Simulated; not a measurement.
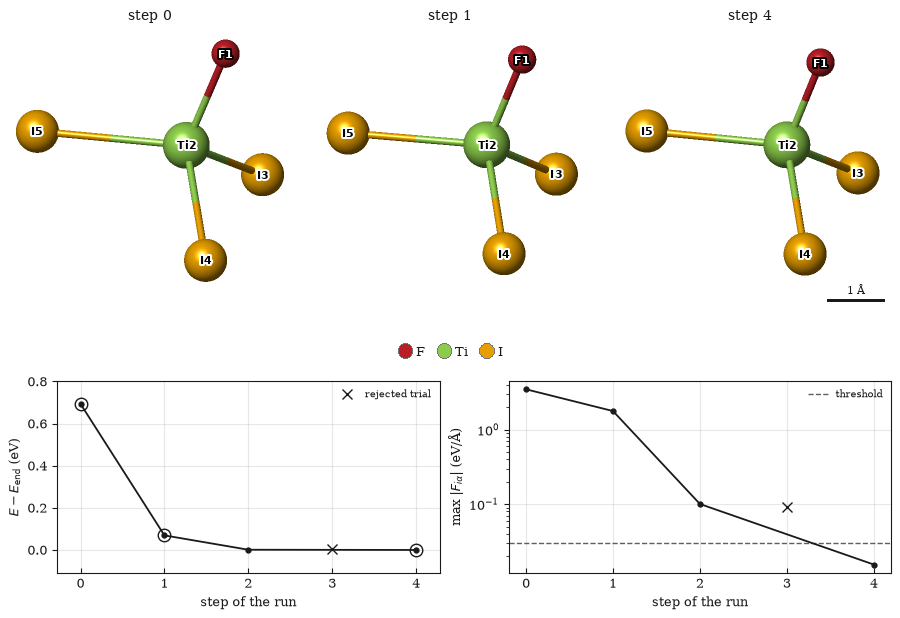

Frames of a relaxation of TiI3F (coarse preliminary run), marked on the history of the run. The picture is a ball-and-stick view, seen from a free direction.

The start comes from a force field.

Theory: RKS PBE-D4/def2-SVP. Settings: force threshold 0.03 eV/Å; at most 200 steps.

Describe the path.

F1 moves most after the best rigid fit: 0.19 Å. By element the largest moves are F 0.19 Å, I 0.17 Å, Ti 0.02 Å. Near-neighbour distances that change, for instance: F1–Ti2 1.920 → 1.732 Å, Ti2–I5 2.719 → 2.554 Å, Ti2–I3 2.693 → 2.554 Å, Ti2–I4 2.657 → 2.554 Å. Among the angles between lasting bonds that change: F1–Ti2–I3 107.7° → 109.8°. Over 3 accepted moves (4 points after the start) the energy falls by 0.694 eV. Largest force component: 3.5 eV/Å at the start, 0.015 eV/Å at the end. The line search rejected the trial step at point 3 of the run, counted from 0. Cost: 12 s on 4 threads of Arm Neoverse V2, on a shared host. From step 0 to 1: I5 moves most (0.20 Å), energy −0.624 eV. From step 1 to 4: F1 moves most (0.06 Å), energy −0.069 eV.

```csv
step,"E − E(0), eV","largest force component, eV/Å",note
0,0.0000,3.5035,
1,-0.6243,1.7856,
2,-0.6925,0.1004,
3,-0.6902,0.0913,rejected
4,-0.6936,0.0154,
```
